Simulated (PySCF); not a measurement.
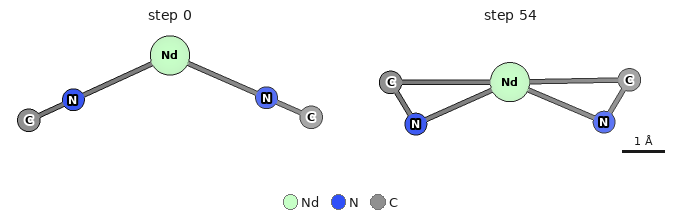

The structure of NdC2N2 before (left) and after (right) a relaxation, at one scale.

The picture is a ball-and-stick view, seen face on.

The calculation used PySCF 2.14.0, RKS PBE0, Nd lcecp-0-SVP with ECP50, N def2-SVP, C def2-SVP; non-relativistic Hamiltonian with scalar-relativistic core potentials; density fitting. (symmetry kept (C2v))

**Summarise the run.**

The energy falls by 23.0 kJ/mol in 54 geometry steps. The largest force component goes from 1.3 to 0.0029 eV/Å. The forces were under the threshold at step 51 (counted from 0), but the run went on from there. The largest moves after the best rigid fit, 1.05 Å, are those of C atoms. By element the largest moves are C 1.05 Å, Nd 0.64 Å, N 0.59 Å. Near-neighbour distances that change, for instance: C–Nd 3.731 → 2.879 Å, N–Nd 2.551 → 2.474 Å. Among the angles between lasting bonds that change: Nd–N–C 180.0° → 97.6°.

The PySCF run behind this (5 atoms in its input) took 1.9 min on 2 threads of AMD EPYC 9R45 (Zen 5). The host was shared with other jobs, which can slow a run.
